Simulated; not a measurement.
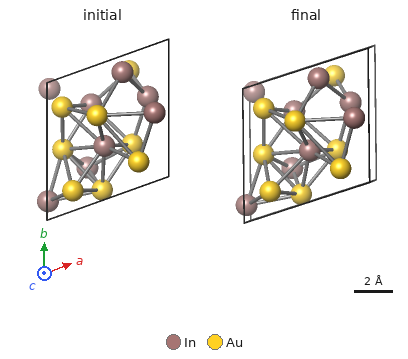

The structure of a crystal of InAu (a generated structure, set up in P1) (coarse preliminary run) before (left) and after (right) a relaxation, at one scale.

The picture is a ball-and-stick view of the cell of the calculation, reduced to other axes, seen along the c axis. Lengths and directions refer to the drawn axes.

Case: elements placed on the bcc lattice with like neighbours, relaxed further on a centred mesh.

Computed with DFT PBE, scalar-relativistic, plane waves, PAW. Settings: plane-wave cutoff 420 eV; k-point mesh 3 × 3 × 3; occupations gaussian; smearing width 0.1 eV; no spin polarisation; cell and atoms relaxed; force threshold 0.04 eV/Å; at most 25 steps.

Summarise the run.

Over 5 accepted moves (6 points after the start) the energy falls by 24.6 meV per atom. Largest force component: 0.2 eV/Å at the start, 0.027 eV/Å at the end. Pressure: 0.37 GPa at the start and 0.03 GPa at the end. At 1 point the geometry stayed and the basis and grid were re-selected for the new cell (energy shift of 0.1 meV per atom at most each time). The largest move relative to the cell is that of an Au atom, 0.30 Å along [3 2 −3]. Largest moves by element: Au 0.30 Å, In 0.26 Å. The drawn cell changes as follows: a 7.364 → 7.367 Å (0.0 %), b 7.369 → 7.198 Å (−2.3 %), c 7.457 → 7.333 Å (−1.7 %), α 88.1° → 90.5°, β 70.0° → 76.5°, γ 70.8° → 73.2°; the volume changes by +0.8 %. Some distances before and after: Au–Au 3.294 → 3.867 Å, Au–Au 3.496 → 3.080 Å, Au–Au 3.867 → 3.522 Å, Au–Au 3.770 → 3.442 Å. Bond angles that change, for instance: Au–In–Au 93.6° → 106.0°, In–In–Au 82.3° → 94.2°, In–In–Au 128.3° → 116.8°. The space group stays P1 (No. 1).

Run time: the PBE cell relaxation behind this (16 atoms in its input) took 86 s on 4 threads of Intel Xeon 6975P-C (Granite Rapids), with a peak memory of 1.7 GiB. Launch command: `dft run input.yaml --threads 4 --pin off --max-ram 9216MiB --backend cpu --events-out ev --progress --plain --runs-dir out`. The host was shared with other jobs. The program was a development build.
